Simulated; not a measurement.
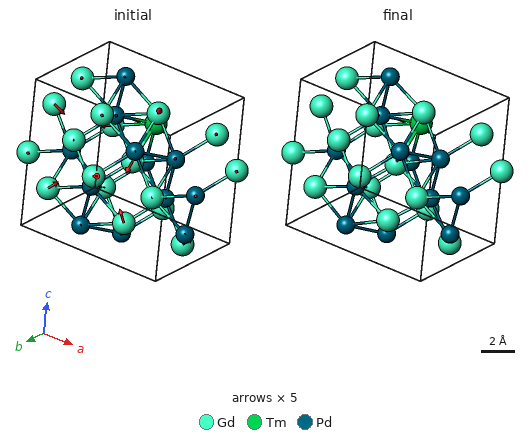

The structure of a defect cell of composition Gd₁₂TmPd₁₁ before (left) and after (right) a relaxation, at one scale. The red arrows give the displacements, magnified 5 times.

The picture is a ball-and-stick view of the cell of the calculation (origin shifted), seen from a free direction.

Computed with DFT PBE, scalar-relativistic, plane waves, PAW. Set-up: plane-wave cutoff 420 eV; k-point mesh 3 × 3 × 3; occupations gaussian; smearing width 0.05 eV; collinear spin; atoms relaxed in a fixed cell; force threshold 0.03 eV/Å; at most 40 steps.

> Describe what moved and what it gained.

The relaxation stopped without meeting its thresholds, so the last structure isn't shown to be converged. The energy falls by 0.506 eV per cell of the calculation in 1 geometry step. Largest force component: 0.89 eV/Å at the start, 0.52 eV/Å at the end. The largest moves, 0.19 Å, are those of Gd atoms. Largest moves by element: Gd 0.19 Å, Pd 0.05 Å, Tm 0.01 Å. The lattice vectors keep their values. Some distances before and after: Gd–Gd 3.830 → 3.500 Å, Gd–Tm 3.059 → 3.261 Å, Gd–Tm 3.025 → 3.214 Å, Gd–Pd 3.025 → 2.869 Å. The run took 12 min on 8 threads of Intel(R) Xeon(R) 6975P-C (Granite Rapids), with other jobs on the host, peak memory 7.7 GiB.

Limits of the set-up: 4f states are treated without a Hubbard U.
